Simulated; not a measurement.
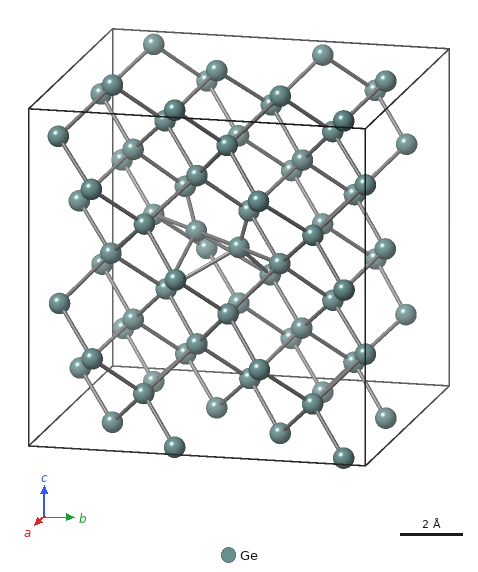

This is the input geometry for a relaxation of a defect cell of composition Ge65 (cell charge +1). The picture is a ball-and-stick view of the cell of the calculation (origin shifted), seen slightly off an axis.

All numbers below come from DFT, PBEsol, PAW, plane waves.

Settings: plane-wave cutoff 420 eV; k-point mesh 1 × 1 × 1; mesh shifted by (0.25, 0.25, 0.25); collinear spin; atoms relaxed in a fixed cell; force threshold 0.03 eV/Å; at most 80 steps.

```
CELL_PARAMETERS angstrom
11.35118 0.00000 0.00000
0.00000 11.35118 0.00000
0.00000 0.00000 11.35118
ATOMIC_POSITIONS crystal
Ge 0.99796 0.99925 0.99918
Ge 0.00124 0.00122 0.49858
Ge 0.99738 0.49708 0.00146
Ge 0.00080 0.50076 0.49897
Ge 0.49811 0.99990 0.99894
Ge 0.50043 0.99873 0.50142
Ge 0.49728 0.49766 0.00003
Ge 0.41648 0.41729 0.50053
Ge 0.12231 0.12758 0.12468
Ge 0.12816 0.12445 0.62568
Ge 0.12053 0.62466 0.12406
Ge 0.12533 0.62737 0.62320
Ge 0.62404 0.12402 0.12628
Ge 0.62809 0.12203 0.62291
Ge 0.62559 0.62800 0.12511
Ge 0.62684 0.62579 0.62278
Ge 0.24727 0.24840 0.00379
Ge 0.24869 0.24851 0.49977
Ge 0.24928 0.75082 0.00238
Ge 0.24867 0.74997 0.50123
Ge 0.74717 0.25021 0.00176
Ge 0.75082 0.24624 0.50379
Ge 0.75065 0.74929 0.99933
Ge 0.74962 0.74781 0.50218
Ge 0.37536 0.37524 0.12401
Ge 0.37773 0.37448 0.62118
Ge 0.37413 0.87440 0.12832
Ge 0.37646 0.87627 0.62610
Ge 0.87629 0.37502 0.12506
Ge 0.87499 0.37697 0.62754
Ge 0.87552 0.87660 0.12368
Ge 0.87300 0.87689 0.62316
Ge 0.24994 0.99793 0.24733
Ge 0.24908 0.99962 0.75257
Ge 0.25026 0.50173 0.25228
Ge 0.24781 0.50018 0.74798
Ge 0.75005 0.00196 0.24859
Ge 0.74717 0.00123 0.75019
Ge 0.74763 0.50107 0.24893
Ge 0.74971 0.50170 0.74883
Ge 0.37172 0.12574 0.37429
Ge 0.37473 0.12389 0.87982
Ge 0.37427 0.62590 0.37315
Ge 0.37435 0.62927 0.87711
Ge 0.87550 0.12499 0.37722
Ge 0.87539 0.12156 0.87273
Ge 0.87584 0.62561 0.37567
Ge 0.87557 0.62265 0.87530
Ge 0.00008 0.25285 0.24970
Ge 0.99869 0.25027 0.75220
Ge 0.99903 0.74916 0.24695
Ge 0.99988 0.74681 0.74607
Ge 0.49899 0.25014 0.24807
Ge 0.49898 0.24969 0.75218
Ge 0.49697 0.75010 0.25126
Ge 0.49904 0.75264 0.75037
Ge 0.12394 0.37481 0.37698
Ge 0.12642 0.37631 0.87441
Ge 0.12375 0.87670 0.37524
Ge 0.12637 0.87635 0.87603
Ge 0.62280 0.37892 0.37550
Ge 0.62567 0.37598 0.87474
Ge 0.62643 0.87479 0.37175
Ge 0.62477 0.87380 0.87187
Ge 0.58164 0.58471 0.50103
```

**Where does the relaxation end?**

Ge65 moves most: 0.91 Å along −c. The cell stays as it was. Near-neighbour distances that change, for instance: Ge8–Ge26 1.518 → 2.472 Å, Ge16–Ge65 1.546 → 2.453 Å, Ge24–Ge65 2.658 → 2.980 Å, Ge8–Ge18 2.702 → 3.006 Å. Among the angles between lasting bonds that change: Ge16–Ge65–Ge43 133.7° → 111.1°, Ge43–Ge8–Ge61 90.7° → 112.4°, Ge16–Ge65–Ge61 131.1° → 111.1°. After 7 geometry steps the energy has fallen by 25.309 eV per cell of the calculation. Largest force component: 48 eV/Å at the start, 0.014 eV/Å at the end.

Step by step:

| step | E − E(0), meV/atom | largest force component, eV/Å |
| --- | --- | --- |
| 0 | 0.00 | 48.1576 |
| 1 | -310.56 | 11.4975 |
| 2 | -372.31 | 3.5520 |
| 3 | -384.88 | 1.3826 |
| 4 | -388.31 | 0.3314 |
| 5 | -388.94 | 0.1077 |
| 6 | -389.23 | 0.1046 |
| 7 | -389.37 | 0.0142 |

The end point in the same view:

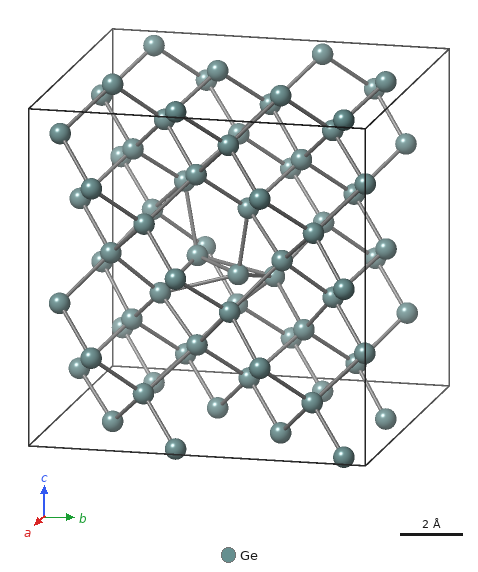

Limits of the set-up: the cell is charged, on a uniform background, and energies carry no finite-size correction.

Timing: the PBEsol relaxation behind this (65 atoms in its input) took 14 s of wall time on one NVIDIA GB200 GPU, with 8 threads of Arm Neoverse V2. The command was `dft run in.yaml --threads 8 --pin off --max-ram 118750MiB --runs-dir r --events-out ev --progress --plain --backend cuda --devices 0, --max-vram 170GiB`. The host was shared, so the time is rough. The program was a development build.
